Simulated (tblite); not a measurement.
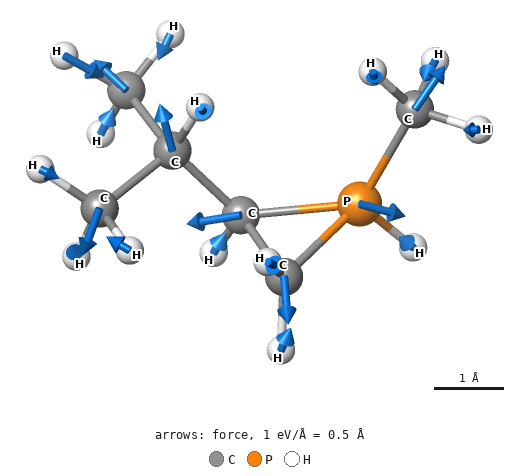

Starting geometry of C6H14P (charge +1) with the computed forces as blue arrows. Style: ball-and-stick. Shown at a tilt.

Computed with tblite 0.8.0, GFN2-xTB geometry optimisation, gas phase. 

> Is this structure relaxed? If not, where do the atoms go?

It isn't relaxed: the largest force vector, on a C atom, is 1.79 eV/Å. The final displacements have little in common with the starting forces (cosine between the two patterns 0.15). The energy falls by 12.7 kcal/mol in 117 geometry steps. An H atom moves most after the best rigid fit: 0.63 Å. By element the largest moves are H 0.63 Å, C 0.29 Å, P 0.17 Å. Some distances before and after: C–P 1.760 → 1.813 Å, C–H 1.138 → 1.086 Å, H–P 1.412 → 1.373 Å, C–H 1.117 → 1.087 Å. Bond angles that change, for instance: C–C–C 113.0° → 121.0°, P–C–H 114.9° → 109.1°, H–C–H 113.5° → 108.4°. Among other motions, torsion angles change about C–C by about 20°. The run took 0.64 s on 1 thread of Intel(R) Xeon(R) 6975P-C, on a shared host.
